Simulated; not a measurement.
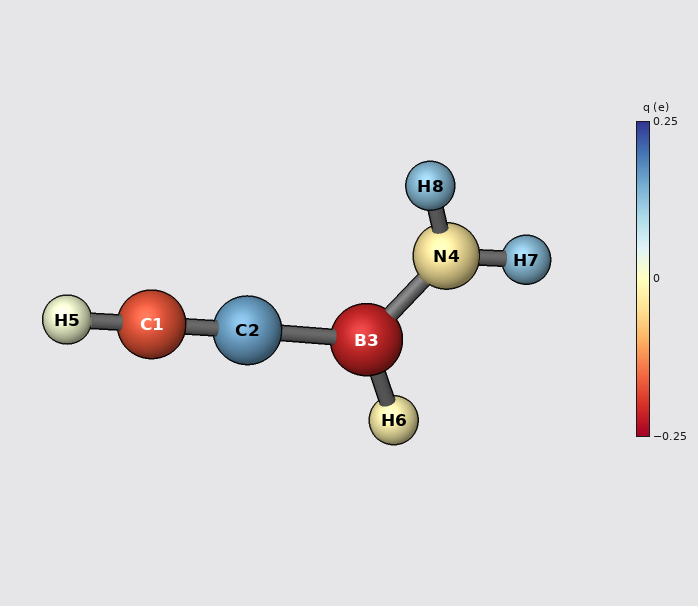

Atoms are coloured by their Mulliken charges. Computed geometry: PBE-D4/def2-SVP optimisation. No frequency run is at hand to confirm it as a minimum. Method: RKS PBE-D4/def2-SVP.

Give the Mulliken charges atom by atom.

```tsv
atom	value (e)
C1	−0.17
C2	0.16
B3	−0.21
N4	−0.03
H5	0.02
H6	−0.02
H7	0.13
H8	0.13
```

Mulliken values depend strongly on the basis set and can even reverse the polarity of a bond.

Run time: a run of the calculation behind this (8 atoms in its input) took 11 s on 2 threads of Intel Xeon Platinum 8259CL. The host was shared with other jobs. The program was a development build.
